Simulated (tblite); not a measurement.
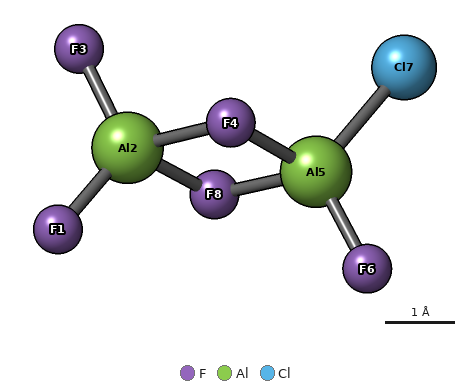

Fig. 1: The structure as given in the input (ball-and-stick view, seen at a tilt; atoms are numbered from 1 in the order of the input). Sticks mark near contacts.

Run report: Al$_{2}$ClF$_{5}$, geometry relaxation

The run: geometry relaxation of Al$_{2}$ClF$_{5}$. Method and program: GFN2-xTB geometry optimisation, gas phase (tblite 0.8.0).

Input file
```
{"job": {"kind": "relax", "xc": "GFN2-xTB", "basis": "xTB"}, "charge": 0, "multiplicity": 1}
F     -0.875883     0.385464    -1.912670
Al     0.495843    -0.283454    -1.087210
F      1.963858    -0.636693    -1.987248
F      0.854536     0.531029     0.531589
Al     0.401805    -0.819817     1.655044
F     -1.031063    -0.483800     2.589598
Cl     2.158837    -1.700555     2.692450
F      0.081373    -1.634872     0.056655
```

The first line tells a small driver script what to run in tblite; the rest is the geometry in Å.

Hardware: 1 CPU thread, shared host.

Launch command:
```bash
OMP_NUM_THREADS=1 python <driver script> task.json out
```

Output
```
step      E/eV     max force
  0    -839.07465    2.894
  1    -839.51305    2.081
  2    -839.81329    2.432
  3    -839.90352    0.695
  4    -839.92720    0.519
  5    -839.95751    0.518
  6    -839.96822    0.364
  7    -839.99389    0.402
  8    -840.00403    0.398
  9    -840.03007    0.477
 10    -840.04089    0.333
 11    -840.04779    0.252
 12    -840.05458    0.244
 13    -840.06307    0.209
 14    -840.06815    0.175
 15    -840.07042    0.118
 16    -840.07149    0.118
 17    -840.07220    0.111
 18    -840.07280    0.071
 19    -840.07311    0.046
 20    -840.07326    0.036
 21    -840.07342    0.044
 22    -840.07359    0.042
 23    -840.07370    0.024
 24    -840.07375    0.018
 25    -840.07379    0.022
 26    -840.07385    0.025
 27    -840.07393    0.032
 28    -840.07402    0.025
 29    -840.07406    0.016
 30    -840.07407    0.009
 31    -840.07407    0.006
```

Trajectory as extended XYZ (Å, eV, eV/Å), 26 of the 32 frames kept, from step=0 to step=31
```
8
Properties=species:S:1:pos:R:3:forces:R:3 step=0 energy=-839.07465
F    -0.8759    0.3855   -1.9127    1.7150  -0.8730   1.2730
Al    0.4958   -0.2835   -1.0872    0.4090   0.3200  -2.0290
F     1.9639   -0.6367   -1.9872   -2.0540   0.4680   1.4740
F     0.8545    0.5310    0.5316   -0.2500  -0.2080  -0.5210
Al    0.4018   -0.8198    1.6550    0.4830  -0.7420   2.7550
F    -1.0311   -0.4838    2.5896    1.6150  -0.3120  -1.4220
Cl    2.1588   -1.7006    2.6925   -1.8710   0.9650  -1.2570
F     0.0814   -1.6349    0.0567   -0.0480   0.3830  -0.2730
8
Properties=species:S:1:pos:R:3:forces:R:3 step=1 energy=-839.51305
F    -0.8514    0.3730   -1.8945    1.2080  -0.6100   0.8960
Al    0.5017   -0.2789   -1.1162    0.2570   0.1190  -0.9040
F     1.9345   -0.6300   -1.9662   -1.4330   0.3320   1.0390
F     0.8510    0.5281    0.5242   -0.2780  -0.3490  -0.4500
Al    0.4087   -0.8304    1.6944    0.7140  -0.6040   1.7030
F    -1.0080   -0.4883    2.5693    1.1170  -0.2040  -1.0520
Cl    2.1321   -1.6868    2.6745   -1.5970   0.8200  -1.0530
F     0.0807   -1.6294    0.0528    0.0110   0.4950  -0.1780
8
Properties=species:S:1:pos:R:3:forces:R:3 step=2 energy=-839.81329
F    -0.7903    0.3421   -1.8491   -0.7340   0.3420  -0.2950
Al    0.5148   -0.2724   -1.1642   -0.6950  -0.2210   2.3200
F     1.8620   -0.6132   -1.9136    1.3640  -0.3480  -0.6330
F     0.8373    0.5113    0.5017   -0.1810  -0.3570  -0.2340
Al    0.4432   -0.8606    1.7816    0.2170   0.1890  -1.1700
F    -0.9514   -0.4986    2.5163   -0.4670   0.1810  -0.0670
Cl    2.0525   -1.6459    2.6219    0.4290  -0.1810   0.1010
F     0.0810   -1.6053    0.0437    0.0680   0.3970  -0.0210
8
Properties=species:S:1:pos:R:3:forces:R:3 step=4 energy=-839.92720
F    -0.8072    0.3501   -1.8570    0.0900  -0.0590   0.1950
Al    0.5057   -0.2776   -1.1224    0.0320  -0.1010   0.5080
F     1.8867   -0.6195   -1.9256   -0.1520   0.0230   0.2580
F     0.8351    0.5066    0.4998   -0.1370  -0.1820  -0.1240
Al    0.4446   -0.8549    1.7534    0.1480   0.0150  -0.2780
F    -0.9634   -0.4947    2.5181    0.1260   0.0320  -0.4020
Cl    2.0659   -1.6520    2.6273   -0.0890   0.0750  -0.1860
F     0.0818   -1.6008    0.0446   -0.0190   0.1960   0.0290
8
Properties=species:S:1:pos:R:3:forces:R:3 step=5 energy=-839.95751
F    -0.7998    0.3455   -1.8438    0.1200  -0.0790   0.2280
Al    0.5053   -0.2830   -1.0906   -0.0360   0.0330  -0.0560
F     1.8783   -0.6183   -1.9102   -0.1190   0.0070   0.2690
F     0.8258    0.4938    0.4894    0.0030   0.1260   0.1390
Al    0.4573   -0.8570    1.7451   -0.2090   0.1660  -0.4450
F    -0.9529   -0.4933    2.4915    0.0000   0.0680  -0.3240
Cl    2.0542   -1.6443    2.6123    0.3650  -0.1420   0.0510
F     0.0813   -1.5860    0.0445   -0.1240  -0.1790   0.1390
8
Properties=species:S:1:pos:R:3:forces:R:3 step=6 energy=-839.96822
F    -0.7968    0.3435   -1.8375    0.0670  -0.0550   0.2020
Al    0.5048   -0.2842   -1.0824   -0.0430   0.0420  -0.1340
F     1.8749   -0.6180   -1.9027   -0.0610  -0.0090   0.2400
F     0.8234    0.4922    0.4888    0.0340   0.2010   0.1790
Al    0.4583   -0.8553    1.7360   -0.0990   0.0950  -0.3370
F    -0.9507   -0.4919    2.4804   -0.0450   0.0800  -0.2960
Cl    2.0562   -1.6443    2.6091    0.2920  -0.1050   0.0100
F     0.0794   -1.5848    0.0465   -0.1440  -0.2480   0.1350
8
Properties=species:S:1:pos:R:3:forces:R:3 step=7 energy=-839.99389
F    -0.7873    0.3365   -1.8131   -0.2210   0.0770   0.0410
Al    0.5021   -0.2869   -1.0606   -0.0390  -0.0030  -0.1090
F     1.8641   -0.6178   -1.8734    0.2060  -0.0830   0.0920
F     0.8174    0.4942    0.4923    0.1010   0.3420   0.1860
Al    0.4635   -0.8501    1.7013    0.2120  -0.1430   0.1500
F    -0.9465   -0.4848    2.4380   -0.0980   0.0920  -0.2390
Cl    2.0670   -1.6453    2.5974   -0.0020   0.0460  -0.1550
F     0.0691   -1.5886    0.0563   -0.1580  -0.3280   0.0340
8
Properties=species:S:1:pos:R:3:forces:R:3 step=9 energy=-840.03007
F    -0.7949    0.3341   -1.7759   -0.2910   0.1040  -0.0290
Al    0.4950   -0.2919   -1.0354   -0.0480  -0.0270   0.0620
F     1.8677   -0.6251   -1.8242    0.2430  -0.1060   0.0550
F     0.8170    0.5240    0.5107    0.0540   0.0680  -0.0530
Al    0.4838   -0.8533    1.6672    0.0880  -0.1350   0.4490
F    -0.9471   -0.4673    2.3564   -0.0430   0.0590  -0.1770
Cl    2.0853   -1.6441    2.5687   -0.0100   0.0490  -0.1540
F     0.0424   -1.6191    0.0708    0.0070  -0.0110  -0.1520
8
Properties=species:S:1:pos:R:3:forces:R:3 step=10 energy=-840.04089
F    -0.8038    0.3353   -1.7624   -0.1950   0.0570   0.0050
Al    0.4912   -0.2941   -1.0263   -0.0450  -0.0040   0.0390
F     1.8742   -0.6301   -1.8044    0.1330  -0.0810   0.1020
F     0.8185    0.5377    0.5171    0.0260  -0.0880  -0.1150
Al    0.4927   -0.8572    1.6642   -0.0410  -0.0460   0.3270
F    -0.9482   -0.4595    2.3219   -0.0720   0.0550  -0.1190
Cl    2.0924   -1.6429    2.5548    0.1110  -0.0140  -0.0780
F     0.0322   -1.6319    0.0733    0.0830   0.1210  -0.1620
8
Properties=species:S:1:pos:R:3:forces:R:3 step=11 energy=-840.04779
F    -0.8129    0.3370   -1.7533   -0.0860   0.0060   0.0460
Al    0.4879   -0.2953   -1.0207   -0.0400   0.0250  -0.0250
F     1.8806   -0.6348   -1.7893    0.0200  -0.0530   0.1450
F     0.8200    0.5451    0.5194    0.0100  -0.1820  -0.1170
Al    0.4977   -0.8606    1.6684   -0.1080   0.0250   0.1470
F    -0.9506   -0.4533    2.2973   -0.1260   0.0600  -0.0600
Cl    2.0995   -1.6425    2.5444    0.2040  -0.0640  -0.0160
F     0.0271   -1.6382    0.0720    0.1250   0.1820  -0.1210
8
Properties=species:S:1:pos:R:3:forces:R:3 step=12 energy=-840.05458
F    -0.8228    0.3385   -1.7441    0.0040  -0.0320   0.0730
Al    0.4841   -0.2958   -1.0164   -0.0290   0.0510  -0.0960
F     1.8866   -0.6402   -1.7727   -0.0680  -0.0260   0.1650
F     0.8216    0.5479    0.5191    0.0060  -0.2220  -0.0810
Al    0.5006   -0.8635    1.6755   -0.1190   0.0660  -0.0110
F    -0.9555   -0.4464    2.2741   -0.1650   0.0600  -0.0070
Cl    2.1095   -1.6431    2.5345    0.2300  -0.0830   0.0120
F     0.0251   -1.6400    0.0683    0.1410   0.1850  -0.0540
8
Properties=species:S:1:pos:R:3:forces:R:3 step=14 energy=-840.06815
F    -0.8434    0.3402   -1.7221    0.0440  -0.0300   0.0330
Al    0.4749   -0.2938   -1.0134    0.0030   0.0620  -0.1320
F     1.8954   -0.6527   -1.7300   -0.0820   0.0020   0.0850
F     0.8254    0.5392    0.5135    0.0330  -0.1390   0.0600
Al    0.5019   -0.8669    1.6923   -0.0420   0.0630  -0.1580
F    -0.9749   -0.4293    2.2273   -0.0940   0.0170   0.0440
Cl    2.1395   -1.6475    2.5128    0.0460  -0.0110  -0.0370
F     0.0305   -1.6320    0.0578    0.0920   0.0360   0.1050
8
Properties=species:S:1:pos:R:3:forces:R:3 step=15 energy=-840.07042
F    -0.8451    0.3398   -1.7195   -0.0130   0.0020  -0.0070
Al    0.4739   -0.2920   -1.0162   -0.0020   0.0370  -0.0590
F     1.8944   -0.6542   -1.7235   -0.0060  -0.0110   0.0280
F     0.8265    0.5328    0.5127    0.0440  -0.0690   0.0730
Al    0.5003   -0.8657    1.6925   -0.0090   0.0280  -0.0950
F    -0.9798   -0.4271    2.2246   -0.0350  -0.0010   0.0290
Cl    2.1442   -1.6484    2.5098   -0.0390   0.0280  -0.0700
F     0.0347   -1.6279    0.0578    0.0600  -0.0150   0.1000
8
Properties=species:S:1:pos:R:3:forces:R:3 step=16 energy=-840.07149
F    -0.8453    0.3396   -1.7194   -0.0450   0.0200  -0.0240
Al    0.4738   -0.2906   -1.0184   -0.0070   0.0130   0.0000
F     1.8936   -0.6545   -1.7219    0.0370  -0.0180  -0.0010
F     0.8276    0.5286    0.5139    0.0470  -0.0210   0.0530
Al    0.4991   -0.8644    1.6899   -0.0080   0.0040  -0.0200
F    -0.9819   -0.4268    2.2259    0.0090  -0.0120   0.0100
Cl    2.1447   -1.6483    2.5082   -0.0730   0.0440  -0.0820
F     0.0378   -1.6264    0.0600    0.0410  -0.0300   0.0640
8
Properties=species:S:1:pos:R:3:forces:R:3 step=17 energy=-840.07220
F    -0.8463    0.3399   -1.7196   -0.0470   0.0210  -0.0230
Al    0.4735   -0.2895   -1.0198   -0.0060  -0.0050   0.0320
F     1.8938   -0.6552   -1.7206    0.0420  -0.0180  -0.0080
F     0.8293    0.5259    0.5158    0.0430   0.0090   0.0220
Al    0.4981   -0.8634    1.6876   -0.0200  -0.0070   0.0290
F    -0.9832   -0.4267    2.2266    0.0290  -0.0160   0.0010
Cl    2.1438   -1.6474    2.5055   -0.0700   0.0420  -0.0750
F     0.0403   -1.6264    0.0628    0.0280  -0.0280   0.0230
8
Properties=species:S:1:pos:R:3:forces:R:3 step=19 energy=-840.07311
F    -0.8506    0.3410   -1.7188    0.0080  -0.0040   0.0070
Al    0.4723   -0.2882   -1.0201    0.0030  -0.0140   0.0340
F     1.8961   -0.6576   -1.7158   -0.0050  -0.0020   0.0030
F     0.8340    0.5234    0.5191    0.0250   0.0310  -0.0230
Al    0.4957   -0.8626    1.6866   -0.0310  -0.0020   0.0230
F    -0.9848   -0.4261    2.2237   -0.0040  -0.0050   0.0130
Cl    2.1419   -1.6447    2.4969   -0.0060   0.0090  -0.0290
F     0.0447   -1.6280    0.0667    0.0080  -0.0130  -0.0280
8
Properties=species:S:1:pos:R:3:forces:R:3 step=20 energy=-840.07326
F    -0.8516    0.3412   -1.7180    0.0250  -0.0120   0.0160
Al    0.4720   -0.2883   -1.0192    0.0060  -0.0080   0.0190
F     1.8967   -0.6583   -1.7141   -0.0180   0.0020   0.0060
F     0.8355    0.5239    0.5191    0.0180   0.0240  -0.0210
Al    0.4948   -0.8627    1.6873   -0.0230   0.0030  -0.0020
F    -0.9854   -0.4258    2.2223   -0.0240   0.0010   0.0210
Cl    2.1418   -1.6440    2.4942    0.0130   0.0000  -0.0160
F     0.0455   -1.6288    0.0666    0.0050  -0.0100  -0.0230
8
Properties=species:S:1:pos:R:3:forces:R:3 step=21 energy=-840.07342
F    -0.8520    0.3411   -1.7170    0.0330  -0.0160   0.0210
Al    0.4719   -0.2886   -1.0179    0.0080   0.0000   0.0030
F     1.8968   -0.6589   -1.7124   -0.0220   0.0030   0.0060
F     0.8372    0.5248    0.5188    0.0080   0.0140  -0.0120
Al    0.4935   -0.8627    1.6878   -0.0130   0.0080  -0.0210
F    -0.9863   -0.4255    2.2215   -0.0370   0.0040   0.0250
Cl    2.1419   -1.6433    2.4913    0.0220  -0.0060  -0.0090
F     0.0464   -1.6297    0.0661    0.0000  -0.0060  -0.0130
8
Properties=species:S:1:pos:R:3:forces:R:3 step=22 energy=-840.07359
F    -0.8517    0.3407   -1.7157    0.0290  -0.0150   0.0210
Al    0.4720   -0.2889   -1.0163    0.0120   0.0060  -0.0100
F     1.8965   -0.6595   -1.7109   -0.0150   0.0010   0.0000
F     0.8395    0.5261    0.5182   -0.0040   0.0010   0.0000
Al    0.4916   -0.8625    1.6879   -0.0010   0.0100  -0.0270
F    -0.9881   -0.4253    2.2218   -0.0360   0.0050   0.0210
Cl    2.1420   -1.6425    2.4878    0.0220  -0.0070  -0.0050
F     0.0476   -1.6309    0.0654   -0.0060  -0.0020   0.0010
8
Properties=species:S:1:pos:R:3:forces:R:3 step=24 energy=-840.07375
F    -0.8499    0.3397   -1.7144    0.0030  -0.0040   0.0100
Al    0.4730   -0.2890   -1.0151    0.0140   0.0030  -0.0050
F     1.8957   -0.6597   -1.7109    0.0110  -0.0060  -0.0110
F     0.8414    0.5272    0.5176   -0.0150  -0.0050   0.0080
Al    0.4892   -0.8617    1.6868    0.0000   0.0050   0.0010
F    -0.9906   -0.4256    2.2246   -0.0060  -0.0010   0.0020
Cl    2.1420   -1.6418    2.4846    0.0040   0.0020  -0.0120
F     0.0485   -1.6319    0.0650   -0.0120   0.0060   0.0070
8
Properties=species:S:1:pos:R:3:forces:R:3 step=25 energy=-840.07379
F    -0.8493    0.3394   -1.7141   -0.0030   0.0000   0.0060
Al    0.4736   -0.2889   -1.0152    0.0130  -0.0020   0.0010
F     1.8957   -0.6598   -1.7116    0.0170  -0.0070  -0.0130
F     0.8412    0.5272    0.5177   -0.0140  -0.0030   0.0060
Al    0.4888   -0.8613    1.6865   -0.0040   0.0020   0.0120
F    -0.9911   -0.4257    2.2256    0.0050  -0.0030  -0.0030
Cl    2.1420   -1.6416    2.4841   -0.0020   0.0050  -0.0140
F     0.0484   -1.6319    0.0651   -0.0110   0.0080   0.0050
8
Properties=species:S:1:pos:R:3:forces:R:3 step=26 energy=-840.07385
F    -0.8484    0.3389   -1.7132   -0.0100   0.0050   0.0010
Al    0.4749   -0.2889   -1.0152    0.0090  -0.0100   0.0070
F     1.8962   -0.6602   -1.7127    0.0210  -0.0070  -0.0120
F     0.8407    0.5271    0.5180   -0.0110   0.0020   0.0040
Al    0.4880   -0.8607    1.6864   -0.0090  -0.0030   0.0230
F    -0.9921   -0.4260    2.2269    0.0160  -0.0050  -0.0080
Cl    2.1422   -1.6413    2.4826   -0.0070   0.0080  -0.0160
F     0.0479   -1.6317    0.0654   -0.0080   0.0100   0.0000
8
Properties=species:S:1:pos:R:3:forces:R:3 step=27 energy=-840.07393
F    -0.8473    0.3381   -1.7114   -0.0120   0.0090  -0.0040
Al    0.4771   -0.2889   -1.0151    0.0020  -0.0180   0.0110
F     1.8974   -0.6610   -1.7140    0.0200  -0.0050  -0.0080
F     0.8397    0.5272    0.5186   -0.0060   0.0070   0.0020
Al    0.4866   -0.8599    1.6866   -0.0120  -0.0090   0.0280
F    -0.9936   -0.4263    2.2281    0.0230  -0.0060  -0.0100
Cl    2.1426   -1.6407    2.4795   -0.0100   0.0100  -0.0150
F     0.0469   -1.6313    0.0659   -0.0040   0.0120  -0.0030
8
Properties=species:S:1:pos:R:3:forces:R:3 step=29 energy=-840.07406
F    -0.8462    0.3371   -1.7075    0.0000   0.0060  -0.0050
Al    0.4805   -0.2898   -1.0143   -0.0060  -0.0150   0.0010
F     1.9002   -0.6631   -1.7150    0.0040   0.0000   0.0040
F     0.8382    0.5280    0.5196   -0.0010   0.0070   0.0010
Al    0.4839   -0.8591    1.6882   -0.0050  -0.0090   0.0040
F    -0.9961   -0.4264    2.2284    0.0070  -0.0010   0.0000
Cl    2.1438   -1.6391    2.4726    0.0000   0.0040  -0.0040
F     0.0451   -1.6303    0.0663    0.0010   0.0080   0.0000
8
Properties=species:S:1:pos:R:3:forces:R:3 step=30 energy=-840.07407
F    -0.8463    0.3372   -1.7072    0.0040   0.0040  -0.0040
Al    0.4804   -0.2902   -1.0141   -0.0040  -0.0070  -0.0030
F     1.9005   -0.6633   -1.7147    0.0000   0.0010   0.0050
F     0.8382    0.5282    0.5196   -0.0020   0.0030   0.0010
Al    0.4837   -0.8594    1.6885   -0.0010  -0.0050  -0.0030
F    -0.9962   -0.4263    2.2280    0.0000   0.0000   0.0030
Cl    2.1439   -1.6389    2.4719    0.0040   0.0010  -0.0020
F     0.0451   -1.6301    0.0663    0.0000   0.0040   0.0020
8
Properties=species:S:1:pos:R:3:forces:R:3 step=31 energy=-840.07407
F    -0.8463    0.3374   -1.7073    0.0050   0.0020  -0.0030
Al    0.4802   -0.2905   -1.0141   -0.0020  -0.0020  -0.0030
F     1.9005   -0.6633   -1.7145   -0.0010   0.0000   0.0050
F     0.8382    0.5283    0.5196   -0.0030   0.0000   0.0000
Al    0.4837   -0.8596    1.6885    0.0010  -0.0020  -0.0050
F    -0.9961   -0.4263    2.2279   -0.0020   0.0000   0.0040
Cl    2.1440   -1.6388    2.4718    0.0040   0.0000  -0.0010
F     0.0451   -1.6300    0.0663   -0.0020   0.0010   0.0030
```

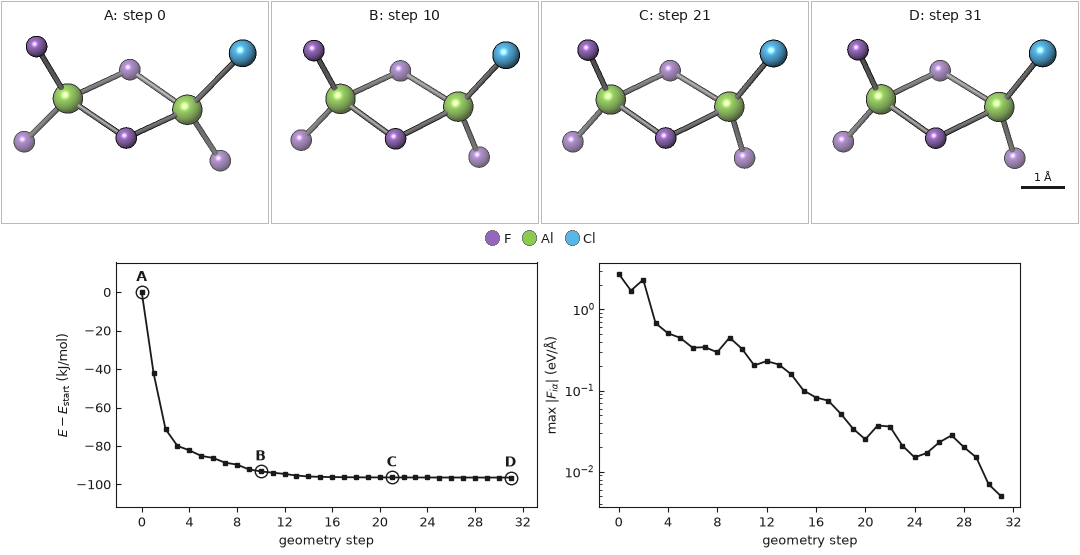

Fig. 2: Frames of the relaxation (ball-and-stick view, seen at a tilt) above the curves, on which the letters mark them (steps are counted from 0).

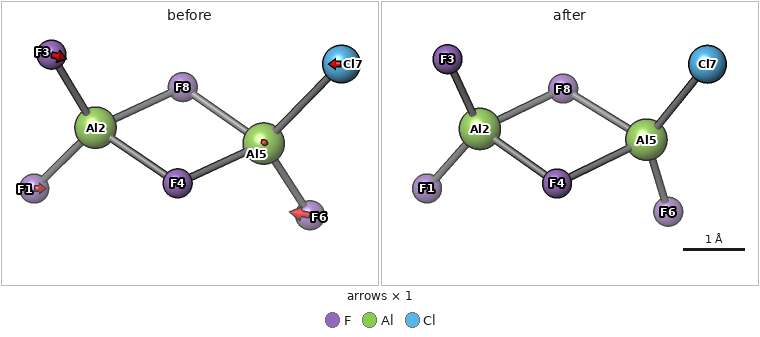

Fig. 3: Before (left) and after (right) the relaxation, at one scale (ball-and-stick view, seen at a tilt). The red arrows give the displacements, at true length. F6 moves most after the best rigid fit: 0.37 Å. By element the largest moves are F 0.37 Å, Cl 0.23 Å, Al 0.10 Å. Among the contacts that change: Al5–Cl7 2.222 → 1.994 Å, Al2–F3 1.758 → 1.627 Å, F1–Al2 1.735 → 1.623 Å, Al5–F6 1.743 → 1.634 Å. Among the angles that change: F6–Al5–Cl7 118.4° → 136.7°, F6–Al5–F8 114.3° → 100.7°, F4–Al5–F6 113.2° → 100.6°. Over 31 geometry steps the energy falls by 96.4 kJ/mol. The largest force component goes from 2.8 to 0.005 eV/Å. (Atoms are counted from 1 in the order of the input.)

Summary

| quantity | value |
| --- | --- |
| outcome | converged |
| total energy | −840.0741 eV |
| wall time | 0.51 s |
| peak memory | 0.17 GiB |

Hardware used: one thread of Arm Neoverse V1. The machine was shared with other jobs.
